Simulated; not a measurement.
Input file:

```
crystal:
  periodic: [false, false, false]
  atoms:
    - symbol: O
      position_ang: [-0.636114, 0.001106, -0.443690]
    - symbol: Si
      position_ang: [1.075001, 0.044934, -0.726561]
    - symbol: Si
      position_ang: [1.387684, 0.677328, 1.597090]
    - symbol: Si
      position_ang: [-0.582020, 1.207275, 0.741886]
    - symbol: H
      position_ang: [2.092546, 1.934228, 2.044423]
    - symbol: H
      position_ang: [-1.585443, 2.282798, 0.457585]
basis:
  gaussian:
    orbitals: def2-TZVPD
hamiltonian:
  xc: pbe0
output: {forces: true, orbitals: {seedname: orbitals}}
magnetization:
  spin_polarized: false
```

Command:

```sh
dft run input.yaml --threads 1 --pin off --max-ram 2610MiB --events-out events.jsonl --progress --plain --runs-dir runs
```

Geometry: PBE0-D3(BJ)/def2-SVP.

The calculation used isolated molecule in a Gaussian basis; Kohn-Sham density functional theory, functional PBE0.

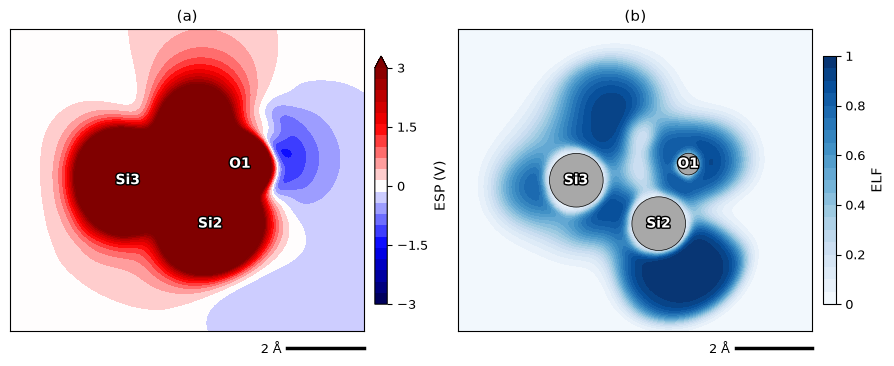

H₂OSi₃. (a) molecular electrostatic potential; (b) ELF on the plane of atoms O1, Si2 and Si3. Grey discs cover the atomic cores in the ELF map.

Read the bonding off the picture.

Answer. The section cuts through O and Si sites.
Si–O (1.73 Å): the ELF peaks at about 0.85 between the atoms; a shared but strongly polarised pair.
Si–Si (2.43 Å): the ELF peaks at about 0.85 between the atoms (a shared electron pair).
The ELF also peaks beside Si2 and O1, away from the bonds: lone-pair regions.
Outside the dense part of the molecule the potential is most negative (−1.3 V) near O1.

Timing: the run behind this (6 atoms in its input) took 6.3 s of wall time on one thread of Intel Xeon 6975P-C (Granite Rapids). The host was shared with other jobs. The program was a development build.
